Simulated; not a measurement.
SiNH8O2F: geometry relaxation

The run: geometry relaxation of SiNH8O2F. Method and program: RKS PBE-D4/def2-SVP.

The input holds or restrains some coordinates. It belongs to a series of runs on one base structure; here: pulled along the bonds that form and break, towards end B.

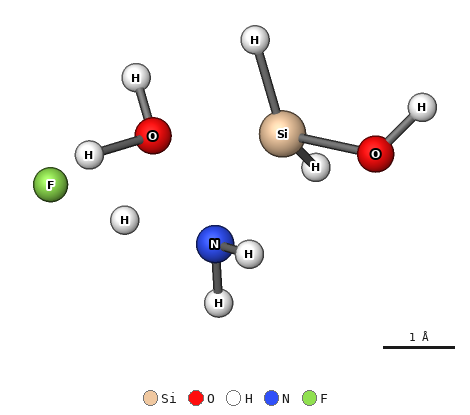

Figure 1. The input geometry (ball-and-stick view, seen at a tilt). Bond lengths as drawn: H–N 1.01 Å, H–O 0.95 to 1.27 Å, H–Si 1.45 to 1.46 Å and O–Si 1.66 Å.

### Input
```yaml
crystal:
  periodic: [false, false, false]
  atoms:
    - { symbol: Si, position_ang: [-0.8073, 0.0892, -0.6439] }
    - { symbol: O, position_ang: [-0.0082, -1.6804, 0.0739] }
    - { symbol: H, position_ang: [-0.6123, -0.5523, -1.9321] }
    - { symbol: H, position_ang: [-1.8338, -0.1037, 0.379] }
    - { symbol: O, position_ang: [-1.1021, 1.6583, -1.1007] }
    - { symbol: H, position_ang: [1.2924, 0.0902, 1.232] }
    - { symbol: "N", position_ang: [1.0393, 0.789, 0.1244] }
    - { symbol: H, position_ang: [0.647, -1.4421, 1.1347] }
    - { symbol: F, position_ang: [1.2875, -0.8621, 1.973] }
    - { symbol: H, position_ang: [-0.6577, -2.3462, 0.288] }
    - { symbol: H, position_ang: [-1.9825, 1.9928, -1.2354] }
    - { symbol: H, position_ang: [1.7601, 0.5808, -0.5484] }
    - { symbol: H, position_ang: [0.9777, 1.7864, 0.2556] }
basis:
  gaussian: { orbitals: def2-SVP }
hamiltonian:
  xc: pbe
  dispersion: d4
relax:
  f_tol: 0.15
  max_steps: 25
  restrain:
    - { distance: [0, 6], at: 1.82, k: 30.0 }
    - { distance: [5, 8], at: 0.88, k: 30.0 }
    - { distance: [7, 1], at: 0.97, k: 30.0 }
    - { distance: [0, 1], at: 3.07, k: 30.0 }
    - { distance: [5, 6], at: 2.32, k: 30.0 }
    - { distance: [7, 8], at: 2.18, k: 30.0 }
```

Machine: 2 threads of Intel Xeon @ 2.90GHz (Ice Lake), 16 GiB of memory available, shared host.

Launch command:
```bash
dft run input.yaml --threads 2 --pin off --max-ram 3072MiB --backend cpu --events-out ev --progress --plain --runs-dir out
```

### Log
```
The last accepted step is kept in [file] (removed where the run ends without a failure and the disk answers)
Engine: dft, x86_64-unknown-linux-gnu
Functional definition: PBE
  parameter kappa = 0.804
  parameter beta = 0.06672455060314922
  exchange = pbe_x(kappa = kappa, mu = beta*pi^2/3)
  correlation = pbe_c(beta = beta)
1266 factors; their error is unknown
mean field evaluation 1: about -16273.6655 eV, gradient 9.1e1 eV
mean field evaluation 2: about -16224.6345 eV, gradient 1.8e2 eV
mean field evaluation 4: about -16287.9681 eV, gradient 1.3e1 eV
mean field evaluation 8: about -16288.2364 eV, gradient 2.4e-1 eV
mean field evaluation 16: about -16288.1683 eV, gradient 1.9e-4 eV
mean field -16288.16828598 eV, -598.5791439927 hartree, gradient 5.4e-5 eV, S^2 0.000000; 0 other end points of the search recorded, 0 dependent functions left out
the calculation of the forces begins
reference -16288.16832205 eV, -598.5791453183 hartree; 27, 27 occupied and 87, 87 virtual orbitals, 1266 factors
relax step   1: F+E_penalty+E_count = -16288.39263405 eV  Δ(F+E_penalty+E_count) = +0.000e0 eV  max|allowed force component| = 2.902e0 eV/Å  E_restraint = 48.16153168 eV  max|allowed force component, restraints' pulls added| = 2.906e1 eV/Å  Δτ_max = 0.0000 Å  (28 SCF iters, accepted)
  distance Si 0 - N 6 = 2.1189 Å
  distance H 5 - F 8 = 1.2066 Å
  distance H 7 - O 1 = 1.2694 Å
  distance Si 0 - O 1 = 2.0701 Å
  distance H 5 - N 6 = 1.3339 Å
  distance H 7 - F 8 = 1.2039 Å
these checks for a lower state are left out or cut short: starts, cluster_reference, orbital_swaps, neighbouring_geometries, increment
1266 factors; their error is unknown
mean field -16288.22373490 eV, -598.5811817029 hartree, gradient 1.7e-5 eV, S^2 0.000000; 0 other end points of the search recorded, 0 dependent functions left out
[... from here on the field's lines of each further geometry are left out, up to the last ...]
relax step   2: F+E_penalty+E_count = -16288.44426980 eV  Δ(F+E_penalty+E_count) = -5.164e-2 eV  max|allowed force component| = 3.567e0 eV/Å  E_restraint = 21.62647689 eV  max|allowed force component, restraints' pulls added| = 1.988e1 eV/Å  Δτ_max = 0.1948 Å  (33 SCF iters, accepted)
relax step   3: F+E_penalty+E_count = -16287.83158668 eV  Δ(F+E_penalty+E_count) = +6.127e-1 eV  max|allowed force component| = 5.074e0 eV/Å  E_restraint = 5.44590633 eV  max|allowed force component, restraints' pulls added| = 1.209e1 eV/Å  Δτ_max = 0.1946 Å  (33 SCF iters, accepted)
relax step   4: F+E_penalty+E_count = -16288.18196141 eV  Δ(F+E_penalty+E_count) = -3.504e-1 eV  max|allowed force component| = 3.122e0 eV/Å  E_restraint = 0.77938945 eV  max|allowed force component, restraints' pulls added| = 5.189e0 eV/Å  Δτ_max = 0.1952 Å  (33 SCF iters, accepted)
relax step   5: F+E_penalty+E_count = -16288.47135137 eV  Δ(F+E_penalty+E_count) = -2.894e-1 eV  max|allowed force component| = 1.816e0 eV/Å  E_restraint = 0.11912596 eV  max|allowed force component, restraints' pulls added| = 3.622e0 eV/Å  Δτ_max = 0.1945 Å  (34 SCF iters, accepted)
relax step   6: F+E_penalty+E_count = -16288.57474137 eV  Δ(F+E_penalty+E_count) = -1.034e-1 eV  max|allowed force component| = 1.024e0 eV/Å  E_restraint = 0.07322969 eV  max|allowed force component, restraints' pulls added| = 2.180e0 eV/Å  Δτ_max = 0.2000 Å  (29 SCF iters, accepted)
relax step   7: F+E_penalty+E_count = -16288.66082399 eV  Δ(F+E_penalty+E_count) = -8.608e-2 eV  max|allowed force component| = 1.489e0 eV/Å  E_restraint = 0.10691211 eV  max|allowed force component, restraints' pulls added| = 2.854e0 eV/Å  Δτ_max = 0.1958 Å  (28 SCF iters, accepted)
relax step   8: F+E_penalty+E_count = -16288.75572356 eV  Δ(F+E_penalty+E_count) = -9.490e-2 eV  max|allowed force component| = 1.388e0 eV/Å  E_restraint = 0.03944649 eV  max|allowed force component, restraints' pulls added| = 5.514e-1 eV/Å  Δτ_max = 0.1997 Å  (27 SCF iters, accepted)
the calculation of the forces begins
reference -16288.58374460 eV, -598.5944118154 hartree; 27, 27 occupied and 87, 87 virtual orbitals, 1266 factors
relax step   9: F+E_penalty+E_count = -16288.78151115 eV  Δ(F+E_penalty+E_count) = -2.579e-2 eV  max|allowed force component| = 1.357e0 eV/Å  E_restraint = 0.03983945 eV  max|allowed force component, restraints' pulls added| = 1.124e-1 eV/Å  Δτ_max = 0.1999 Å  (28 SCF iters, accepted)
  distance Si 0 - N 6 = 1.7986 Å
  distance H 5 - F 8 = 0.9223 Å
  distance H 7 - O 1 = 0.9734 Å
  distance Si 0 - O 1 = 3.0642 Å
  distance H 5 - N 6 = 2.3030 Å
  distance H 7 - F 8 = 2.1714 Å
1266 factors; their error is unknown
mean field evaluation 96: about -16288.5837 eV, gradient 1.4e-4 eV
```

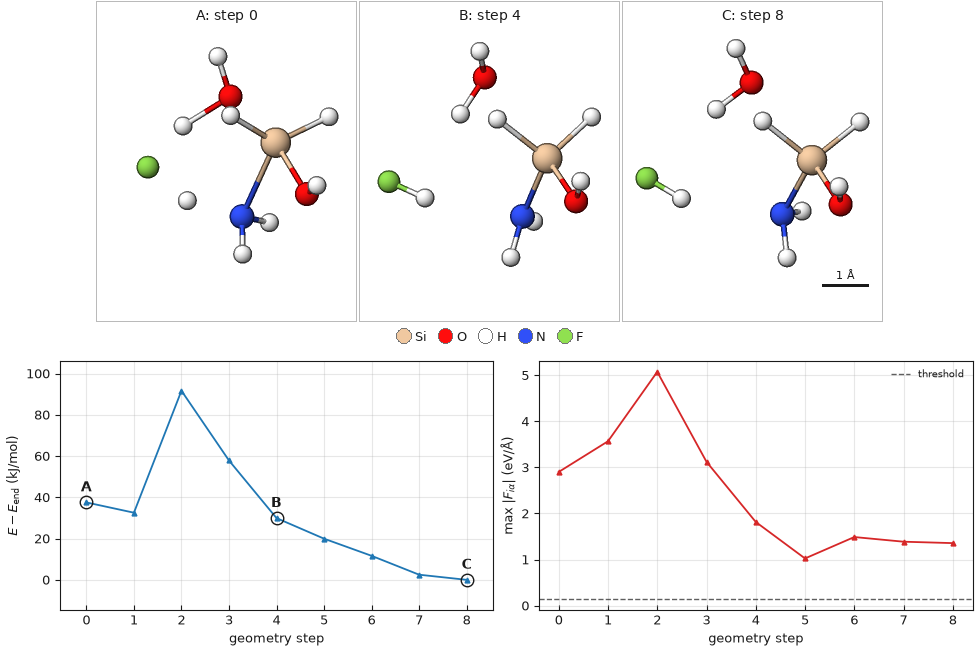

Figure 2. Frames of the restrained relaxation (ball-and-stick view, seen at a tilt) above the curves, on which the letters mark them (the first geometry is step 0 here and step 1 in the log).

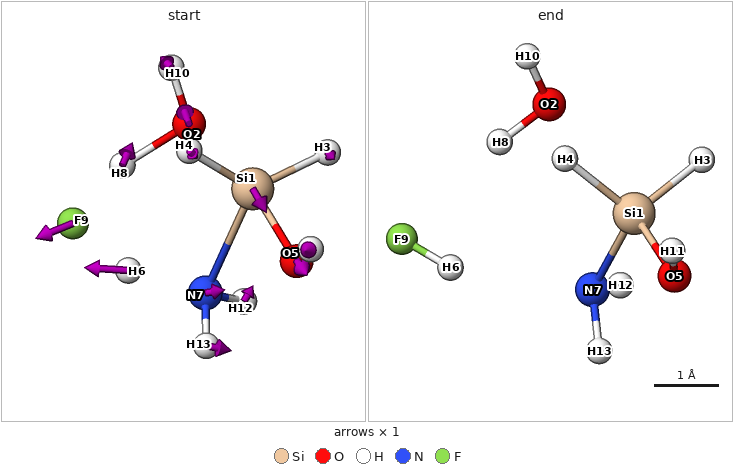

Figure 3. Before (left) and after (right) the restrained relaxation, at one scale (ball-and-stick view, seen at a tilt). The pink arrows give the displacements, at true length. The energy falls by 37.5 kJ/mol in 8 geometry steps. Largest force component: 2.9 eV/Å at the start, 1.4 eV/Å at the end. H6 moves most after the best rigid fit: 0.71 Å. By element the largest moves are H 0.71 Å, F 0.67 Å, O 0.62 Å, Si 0.47 Å, N 0.33 Å. Distances before and after: Si1–N7 2.119 → 1.799 Å, O2–H8 1.269 → 0.973 Å, H6–F9 1.207 → 0.922 Å, Si1–H3 1.452 → 1.502 Å. New bonds form: H6–F9 (1.21 → 0.92 Å), O2–H8 (1.27 → 0.97 Å). Among the angles that change: H3–Si1–H4 131.0° → 111.2°, O5–Si1–N7 86.7° → 103.2°, H3–Si1–O5 101.4° → 112.0°. (Atoms are counted from 1 in the order of the input.)

```
mean field -16288.58370690 eV, -598.5944104300 hartree, gradient 2.4e-5 eV, S^2 0.000000; 1 other end points of the search recorded, 0 dependent functions left out
the calculation of the forces begins
reference -16288.58374460 eV, -598.5944118154 hartree; 27, 27 occupied and 87, 87 virtual orbitals, 1266 factors
Total energy: -16288.78154885 eV, -598.6016809875 hartree
Atom 0 at    -0.742402     0.522519    -0.806319 Å, force     0.642402    -0.069935     0.321078 eV/Å
Atom 1 at     0.276760    -2.223971     0.092094 Å, force    -0.195535     0.005572    -0.156507 eV/Å
Atom 2 at    -0.683977    -0.375577    -2.008478 Å, force    -0.020944     0.020331     0.030398 eV/Å
Atom 3 at    -1.650871    -0.046351     0.257838 Å, force     0.032065     0.034754    -0.061883 eV/Å
Atom 4 at    -1.306406     2.066611    -1.195492 Å, force    -0.025724    -0.026818     0.016909 eV/Å
Atom 5 at     1.271878    -0.023415     1.916145 Å, force    -0.139768     1.059605    -1.356990 eV/Å
Atom 6 at     0.919120     0.833820    -0.192023 Å, force    -0.477904    -0.372366     0.172900 eV/Å
Atom 7 at     0.647894    -1.849738     0.910455 Å, force     0.205414     0.191337     0.372388 eV/Å
Atom 8 at     1.305272    -0.647168     2.594688 Å, force    -0.032128    -0.962948     0.707161 eV/Å
Atom 9 at    -0.540230    -2.644085     0.424599 Å, force     0.040901     0.042440    -0.095364 eV/Å
Atom 10 at    -2.266077     2.186681    -1.088300 Å, force     0.034360     0.008490     0.002552 eV/Å
Atom 11 at     1.649879     0.359336    -0.740278 Å, force    -0.098302     0.076145     0.086728 eV/Å
Atom 12 at     1.119260     1.841237    -0.164830 Å, force     0.035164    -0.006609    -0.039370 eV/Å
Dipole moment:    -0.283160     0.222243    -0.100209 e Å
```

### Trajectory as extended XYZ (Å, eV, eV/Å), 9 frames, from step=1 to step=9
```
13
Properties=species:S:1:pos:R:3:forces:R:3 step=1 energy=-16288.39263
Si   -0.8073    0.0892   -0.6439    2.9016  -0.0921   1.4851
O    -0.0082   -1.6804    0.0739    1.6108   1.3107   1.0675
H    -0.6123   -0.5523   -1.9321   -0.0828  -0.5759  -0.7490
H    -1.8338   -0.1037    0.3790   -0.7411  -0.3167   0.4380
O    -1.1021    1.6583   -1.1007    0.5996   1.2376  -0.3185
H     1.2924    0.0902    1.2320   -0.3933   0.7561  -1.5225
N     1.0393    0.7890    0.1244   -1.8638  -2.3523   1.3522
H     0.6470   -1.4421    1.1347   -0.6855  -0.0239  -1.1684
F     1.2875   -0.8621    1.9730   -0.1384  -0.2643  -0.0343
H    -0.6577   -2.3462    0.2880   -0.8187  -0.6475   0.2056
H    -1.9825    1.9928   -1.2354   -0.9535   0.2106  -0.0506
H     1.7601    0.5808   -0.5484    0.6886  -0.1125  -0.6090
H     0.9777    1.7864    0.2556   -0.1235   0.8703  -0.0961
13
Properties=species:S:1:pos:R:3:forces:R:3 step=2 energy=-16288.44427
Si   -0.8075    0.2179   -0.6725    3.5674  -1.6258   1.4115
O     0.0928   -1.8375    0.1292    1.5582   1.6483   0.6685
H    -0.6147   -0.5490   -1.9344   -0.2205  -0.3717   0.0136
H    -1.8354   -0.0999    0.3762   -0.0007  -0.2568  -0.0335
O    -1.1064    1.7241   -1.1206   -0.2048   2.8397  -0.8398
H     1.3204   -0.0025    1.3739   -0.2756  -0.2394  -0.2125
N     0.9489    0.8291   -0.0096   -1.2367  -2.3522   1.1808
H     0.5699   -1.5217    1.0396   -0.9698  -0.8956  -1.3324
F     1.3665   -0.7876    2.0752   -0.0680   0.7682  -0.6173
H    -0.6758   -2.3728    0.3031   -0.7529  -0.6469   0.6185
H    -2.0008    2.0060   -1.2392   -1.3512   0.4981  -0.2252
H     1.7667    0.5863   -0.5652    0.1333  -0.0713  -0.3640
H     0.9757    1.8075    0.2444   -0.1786   0.7055  -0.2682
13
Properties=species:S:1:pos:R:3:forces:R:3 step=3 energy=-16287.83159
Si   -0.8066    0.3493   -0.7124    3.7016  -4.6123   1.6839
O     0.1693   -1.9960    0.1626   -0.9778  -1.3338  -4.3105
H    -0.6195   -0.5533   -1.9266   -0.3207   0.0376   0.4399
H    -1.8244   -0.1028    0.3680    0.4565   0.0691  -0.4731
O    -1.1219    1.7956   -1.1441   -1.1071   5.0738  -1.5600
H     1.3803   -0.0843    1.5399   -0.5758   3.3381  -3.6454
N     0.8679    0.8744   -0.1457    0.1830  -1.4527   0.8784
H     0.4868   -1.6324    0.9336    1.3202   1.4244   3.8909
F     1.4564   -0.6858    2.1836    0.3645  -3.0585   3.2859
H    -0.6960   -2.3838    0.3154   -0.4041  -0.2098   0.4646
H    -2.0296    2.0190   -1.2466   -1.7573   0.7535  -0.3330
H     1.7649    0.5826   -0.5682   -0.5940  -0.1162   0.0005
H     0.9726    1.8175    0.2406   -0.2889   0.0868  -0.3221
13
Properties=species:S:1:pos:R:3:forces:R:3 step=4 energy=-16288.18196
Si   -0.7919    0.4138   -0.7459    2.4856  -3.0818   0.9988
O     0.2115   -2.1861    0.1507   -0.7294  -0.9203  -1.7928
H    -0.6319   -0.5505   -1.9149   -0.2373   0.1783   0.3857
H    -1.7986   -0.0965    0.3432    0.5845   0.2227  -0.5451
O    -1.1665    1.8879   -1.1776   -0.8121   3.1215  -0.9807
H     1.4273   -0.0939    1.6288   -0.4426   1.7612  -2.2073
N     0.8493    0.9123   -0.2311    0.4495  -1.0375   1.0730
H     0.4558   -1.6903    0.9112    0.6880   0.9423   1.9004
F     1.5379   -0.6530    2.3336    0.1653  -1.5442   1.7234
H    -0.7276   -2.3988    0.3080    0.0937  -0.0338   0.0666
H    -2.0928    2.0583   -1.2618   -1.5301   0.5860  -0.2410
H     1.7587    0.5743   -0.5737   -0.4759  -0.1605  -0.0778
H     0.9690    1.8223    0.2297   -0.2392  -0.0339  -0.3032
13
Properties=species:S:1:pos:R:3:forces:R:3 step=5 energy=-16288.47135
Si   -0.7205    0.4550   -0.7836    0.8251  -0.2346   0.2080
O     0.2248   -2.3271    0.1679   -0.5005   1.8163   1.2724
H    -0.6455   -0.5328   -1.9167    0.0376   0.1661   0.0530
H    -1.6607   -0.1051    0.2926    0.3351   0.1159  -0.1481
O    -1.2939    1.9680   -1.1864   -0.2727   0.3434  -0.2010
H     1.4299   -0.1180    1.7564   -0.1655   0.9179  -1.0766
N     0.9155    0.9019   -0.2460   -0.2993  -0.4689   0.7942
H     0.3747   -1.5428    0.8137    0.1197  -1.6705  -0.9280
F     1.5430   -0.6901    2.4739   -0.0250  -0.6345   0.6231
H    -0.7480   -2.4263    0.3102    0.4594  -0.1698  -0.1753
H    -2.2599    2.0441   -1.2323   -0.1682   0.0680   0.0085
H     1.8020    0.5263   -0.5922   -0.2444  -0.0915  -0.2059
H     1.0386    1.8469    0.1424   -0.1011  -0.1578  -0.2241
13
Properties=species:S:1:pos:R:3:forces:R:3 step=6 energy=-16288.57474
Si   -0.7599    0.4521   -0.8628    0.9402  -0.2716   0.5602
O     0.2845   -2.2563    0.1789   -0.4789   1.0243   0.7757
H    -0.6974   -0.4586   -2.0571    0.0228   0.1820  -0.0161
H    -1.6798   -0.1732    0.1780    0.1203   0.1291  -0.1264
O    -1.2907    2.0175   -1.1396   -0.1721   0.1354  -0.1738
H     1.4281    0.0190    1.9021   -0.1676   0.6227  -0.9691
N     0.8869    0.7415   -0.2298   -0.1558  -0.2747   0.4062
H     0.4507   -1.5258    0.8503    0.1633  -0.9347  -0.6138
F     1.5342   -0.6453    2.5397   -0.0256  -0.5550   0.5031
H    -0.6775   -2.3965    0.3347    0.3675  -0.1146  -0.1137
H    -2.2554    2.1328   -1.1576   -0.0845   0.0346   0.0016
H     1.7319    0.4280   -0.7322   -0.4523   0.0249   0.0846
H     1.0446    1.6647    0.1955   -0.0775  -0.0024  -0.3186
13
Properties=species:S:1:pos:R:3:forces:R:3 step=7 energy=-16288.66082
Si   -0.7648    0.4718   -0.8518    1.1110  -0.4416   0.6018
O     0.2496   -2.2354    0.1171   -0.1496   0.9786   1.4889
H    -0.6835   -0.4339   -2.0480    0.0009   0.1339  -0.0039
H    -1.6887   -0.1402    0.1869    0.0854   0.1002  -0.1036
O    -1.2992    2.0232   -1.1622   -0.1113   0.3248  -0.1831
H     1.4389   -0.0363    1.8539   -0.1918   0.5843  -0.9168
N     0.8835    0.7852   -0.2108   -0.1382  -0.2707   0.4144
H     0.5378   -1.6847    0.9246   -0.1781  -0.8709  -1.1634
F     1.4991   -0.6387    2.5625   -0.0728  -0.4962   0.3250
H    -0.6776   -2.4317    0.3896    0.3810  -0.0282  -0.2281
H    -2.2613    2.1386   -1.1838   -0.1804   0.0470   0.0034
H     1.7204    0.4363   -0.7057   -0.4652   0.0802   0.0646
H     1.0458    1.7457    0.1278   -0.0910  -0.1414  -0.2992
13
Properties=species:S:1:pos:R:3:forces:R:3 step=8 energy=-16288.75572
Si   -0.7413    0.4956   -0.8231    0.5936   0.0637   0.3476
O     0.2599   -2.2434    0.1199   -0.0637   0.1052  -0.2522
H    -0.6711   -0.3964   -2.0218    0.0307  -0.0159  -0.0566
H    -1.6537   -0.0872    0.2203   -0.0412  -0.0304   0.0332
O    -1.3225    2.0375   -1.1968   -0.0439  -0.0181  -0.0129
H     1.3852   -0.0575    1.9107   -0.1941   1.1057  -1.3877
N     0.9004    0.8075   -0.1671   -0.1930   0.2222   0.2110
H     0.6020   -1.7787    0.9053    0.1433   0.0796   0.3360
F     1.4262   -0.6769    2.5902   -0.0320  -0.9867   0.7762
H    -0.6449   -2.4764    0.3949   -0.0315  -0.0234   0.0343
H    -2.2914    2.1430   -1.1642    0.1416  -0.0422   0.0195
H     1.6748    0.4060   -0.7161   -0.2112   0.0374   0.0626
H     1.0765    1.8268   -0.0520   -0.0986  -0.4971  -0.1108
13
Properties=species:S:1:pos:R:3:forces:R:3 step=9 energy=-16288.78151
Si   -0.7424    0.5225   -0.8063    0.6424  -0.0699   0.3211
O     0.2768   -2.2240    0.0921   -0.1955   0.0056  -0.1565
H    -0.6840   -0.3756   -2.0085   -0.0209   0.0203   0.0304
H    -1.6509   -0.0464    0.2578    0.0321   0.0348  -0.0619
O    -1.3064    2.0666   -1.1955   -0.0257  -0.0268   0.0169
H     1.2719   -0.0234    1.9161   -0.1398   1.0596  -1.3570
N     0.9191    0.8338   -0.1920   -0.4779  -0.3724   0.1729
H     0.6479   -1.8497    0.9105    0.2054   0.1913   0.3724
F     1.3053   -0.6472    2.5947   -0.0321  -0.9629   0.7072
H    -0.5402   -2.6441    0.4246    0.0409   0.0424  -0.0954
H    -2.2661    2.1867   -1.0883    0.0344   0.0085   0.0026
H     1.6499    0.3593   -0.7403   -0.0983   0.0761   0.0867
H     1.1193    1.8412   -0.1648    0.0352  -0.0066  -0.0394
```

### Summary

```csv
quantity,value
outcome,converged under the restraints of the input
total energy,−16288.7815 eV
mean-field energy,−16288.5837 eV
"largest force (length of the vector) at the end, held atoms and coordinates included",1.727 eV/Å
wall time,18 s (CPU time 34 s)
peak memory,0.17 GiB
```
